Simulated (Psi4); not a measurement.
# GaCl: frequency calculation

- system: GaCl
- method: HF/STO-3G, RHF (Psi4 1.11)

The geometry was optimised with hf/STO-3G.

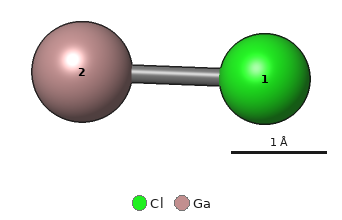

Fig. 1: The structure (ball-and-stick view, seen at a tilt; atoms are numbered from 1 in the order of the input). Sticks mark near contacts.

Results in brief

| quantity | value |
| --- | --- |
| outcome | converged |
| total energy | −2355.491518 hartree |
| basis functions | 27 |
| HOMO | −6.49 eV |
| LUMO | 4.77 eV |
| dipole moment | 0.78 D |
| hardware | 1 thread of AMD EPYC (Zen 5), 32 GiB of memory available, shared host |
| wall time | 5.4 s |
| peak memory | 0.28 GiB |

Input (run.py)
```python
import numpy as np
from ase.calculators.psi4 import Psi4
from ase.io import read
from ase.vibrations import Vibrations

a = read('clga.xyz')
calc = Psi4(atoms=a, method='scf', basis='STO-3G', memory='1600MB', num_threads=1, charge=0, multiplicity=1, label='calc', reference='rhf')
calc.psi4.set_options({'df_basis_scf': 'def2-universal-jkfit'})
a.calc = calc

vib = Vibrations(a, delta=0.02)
vib.run()
vib.summary()
```

File clga.xyz
```
2
ClGa
Cl     0.000000     0.000000     0.166380
Ga     0.000000     0.000000     2.095796
```

Command:
```bash
python run.py
```

What the program printed
```
gradient() will perform analytic gradient computation.

   => Loading Basis Set <=

    Name: STO-3G
    Role: ORBITAL
    Keyword: BASIS

         ---------------------------------------------------------
                                   SCF
                              RHF Reference
                        1 Threads,   1525 MiB Core
         ---------------------------------------------------------

  ==> Geometry <==

    Molecular point group: c1
    Full point group: C_inf_v

    Geometry (in Angstrom), charge = 0, multiplicity = 1:

       Center              X                  Y                   Z               Mass
    ------------   -----------------  -----------------  -----------------  -----------------
         CL           0.000000000000     0.000000000000    -1.293280310868    34.968852682000
         GA           0.000000000000     0.000000000000     0.656135689132    68.925573500000

  Running in c1 symmetry.

  Rotational constants: A = ************  B =      0.19121  C =      0.19121 [cm^-1]
  Rotational constants: A = ************  B =   5732.42820  C =   5732.42820 [MHz]
  Nuclear repulsion =  143.056376895998596

  Charge       = 0
  Multiplicity = 1
  Electrons    = 48
  Nalpha       = 24
  Nbeta        = 24

  ==> Algorithm <==

  SCF Algorithm Type is DF.
  DIIS enabled.
  MOM disabled.
  Fractional occupation disabled.
  Guess Type is SAD.
  Energy threshold   = 1.00e-08
  Density threshold  = 1.00e-08
  Integral threshold = 1.00e-12

  ==> Primary Basis <==

  Basis Set: STO-3G
    Blend: STO-3G
    Number of shells: 13
    Number of basis functions: 27
    Number of Cartesian functions: 28
    Spherical Harmonics?: true
    Max angular momentum: 2

   => Loading Basis Set <=

    Name: DEF2-UNIVERSAL-JKFIT
    Role: JKFIT
    Keyword: DF_BASIS_SCF

  ==> Integral Setup <==

  DFHelper Memory: AOs need 0.003 GiB; user supplied 1.118 GiB.
  SCF_SUBTYPE=INCORE selected. In-core MEM_DF algorithm will be used.
  Using in-core AOs.

  ==> MemDFJK: Density-Fitted J/K Matrices <==

    J tasked:                   Yes
    K tasked:                   Yes
    wK tasked:                   No
    Memory [MiB]:              1144
    Algorithm:                 Core
    Schwarz Cutoff:           1E-12
    Mask sparsity (%):       6.8587
    Fitting Condition:        1E-10

   => Auxiliary Basis Set <=

  Basis Set: DEF2-UNIVERSAL-JKFIT
    Blend: DEF2-UNIVERSAL-JKFIT
    Number of shells: 98
    Number of basis functions: 394
    Number of Cartesian functions: 526
    Spherical Harmonics?: true
    Max angular momentum: 5

  Minimum eigenvalue in the overlap matrix is 2.6963748316E-01.
  Reciprocal condition number of the overlap matrix is 1.4744115476E-01.
    Using symmetric orthogonalization.

  ==> Pre-Iterations <==

  SCF Guess: Superposition of Atomic Densities via on-the-fly atomic UHF (no occupation information).

   -------------------------
    Irrep   Nso     Nmo
   -------------------------
     A         27      27
   -------------------------
    Total      27      27
   -------------------------

  ==> Iterations <==

                           Total Energy        Delta E     RMS |[F,P]|

   @DF-RHF iter SAD: -2352.78756503669047   -2.35279e+03   0.00000e+00
   @DF-RHF iter   1: -2355.00806697212329   -2.22050e+00   2.83404e-02 ADIIS/DIIS
   @DF-RHF iter   2: -2355.47026734594101   -4.62200e-01   4.79716e-03 ADIIS/DIIS
   @DF-RHF iter   3: -2355.48998658062965   -1.97192e-02   9.66045e-04 ADIIS/DIIS
   @DF-RHF iter   4: -2355.49134593063400   -1.35935e-03   2.44885e-04 ADIIS/DIIS
   @DF-RHF iter   5: -2355.49139397798990   -4.80474e-05   3.99892e-05 DIIS
   @DF-RHF iter   6: -2355.49139539391854   -1.41593e-06   7.21194e-06 DIIS
   @DF-RHF iter   7: -2355.49139547645018   -8.25316e-08   2.33933e-06 DIIS
   @DF-RHF iter   8: -2355.49139549775737   -2.13072e-08   1.66293e-06 DIIS
   @DF-RHF iter   9: -2355.49139552163024   -2.38729e-08   8.21471e-07 DIIS
   @DF-RHF iter  10: -2355.49139552778252   -6.15228e-09   3.07041e-08 DIIS
   @DF-RHF iter  11: -2355.49139552778524   -2.72848e-12   1.81861e-09 DIIS
  Energy and wave function converged.

  ==> Post-Iterations <==

    Orbital Energies [Eh]
    ---------------------

    Doubly Occupied:

       1A   -374.592917     2A   -103.657775     3A    -46.665052
       4A    -41.884772     5A    -41.880630     6A    -41.880630
       7A    -10.351547     8A     -7.794493     9A     -7.789613
      10A     -7.789613    11A     -5.771144    12A     -3.916034
      13A     -3.912021    14A     -3.912021    15A     -1.029847
      16A     -0.507409    17A     -0.425595    18A     -0.425595
      19A     -0.317321    20A     -0.317321    21A     -0.314257
      22A     -0.314257    23A     -0.300838    24A     -0.237658

    Virtual:

      25A      0.174241    26A      0.174241    27A      0.449658

    Final Occupation by Irrep:
              A
    DOCC [    24 ]
    NA   [    24 ]
    NB   [    24 ]

  @DF-RHF Final Energy: -2355.49139552778524

   => Energetics <=

    Nuclear Repulsion Energy =            143.0563768959985964
    One-Electron Energy =               -3585.1188213446957889
    Two-Electron Energy =                1086.5710489209118350
    Total Energy =                      -2355.4913955277852438

Computation Completed

Properties will be evaluated at   0.000000,   0.000000,   0.000000 [a0]

Properties computed using the SCF density matrix

 Multipole Moments:

 ------------------------------------------------------------------------------------
     Multipole            Electronic (a.u.)      Nuclear  (a.u.)        Total (a.u.)
 ------------------------------------------------------------------------------------

 L = 1.  Multiply by 2.5417464519 to convert [e a0] to [Debye]
 Dipole X            :         -0.0000000            0.0000000           -0.0000000
 Dipole Y            :         -0.0000000            0.0000000           -0.0000000
 Dipole Z            :          3.4594684           -3.1096557            0.3498127
 Magnitude           :                                                    0.3498127

 ------------------------------------------------------------------------------------

	total time  =          0 seconds =       0.00 minutes

         ------------------------------------------------------------
                                   SCF GRAD
         ------------------------------------------------------------

  ==> Geometry <==

    Molecular point group: c1
    Full point group: C_inf_v

    Geometry (in Angstrom), charge = 0, multiplicity = 1:

       Center              X                  Y                   Z               Mass
    ------------   -----------------  -----------------  -----------------  -----------------
         CL           0.000000000000     0.000000000000    -1.293280310868    34.968852682000
         GA           0.000000000000     0.000000000000     0.656135689132    68.925573500000

  Nuclear repulsion =  143.056376895998596

  ==> Basis Set <==

  Basis Set: STO-3G
    Blend: STO-3G
    Number of shells: 13
    Number of basis functions: 27
    Number of Cartesian functions: 28
    Spherical Harmonics?: true
    Max angular momentum: 2

  ==> DFJKGrad: Density-Fitted SCF Gradients <==

    Gradient:                    1
    J tasked:                  Yes
    K tasked:                  Yes
    wK tasked:                  No
    Integrals threads:           1
    Memory [MiB]:             1144
    Schwarz Cutoff:          1E-12
    Fitting Condition:       1E-10

   => Auxiliary Basis Set <=

  Basis Set: DEF2-UNIVERSAL-JKFIT
    Blend: DEF2-UNIVERSAL-JKFIT
    Number of shells: 98
    Number of basis functions: 394
    Number of Cartesian functions: 526
    Spherical Harmonics?: true
    Max angular momentum: 5

  -Total Gradient:
     Atom            X                  Y                   Z
    ------   -----------------  -----------------  -----------------
       1        0.000000000000     0.000000000000    -0.006649231173
       2       -0.000000000000    -0.000000000000     0.006649231157

	total time  =          0 seconds =       0.00 minutes
```

Standard output
```
---------------------
  #    meV     cm^-1
---------------------
  0    1.1i      8.8i
  1    1.1i      8.8i
  2    0.0i      0.0i
  3    0.0       0.0
  4    0.0       0.0
  5   58.0     467.4
---------------------
Zero-point energy: 0.029 eV
```

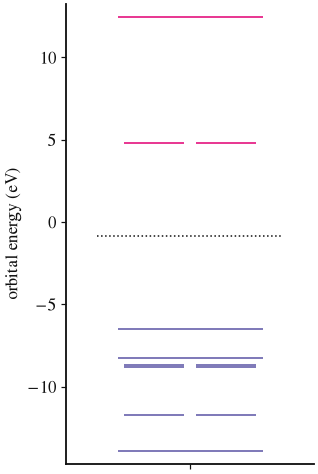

Fig. 2: Orbital energies near the frontier; the dotted line parts filled from empty levels, and levels within 0.02 eV of each other stand side by side. Highest filled −6.49 eV, lowest empty 4.77 eV, 11.26 eV apart.
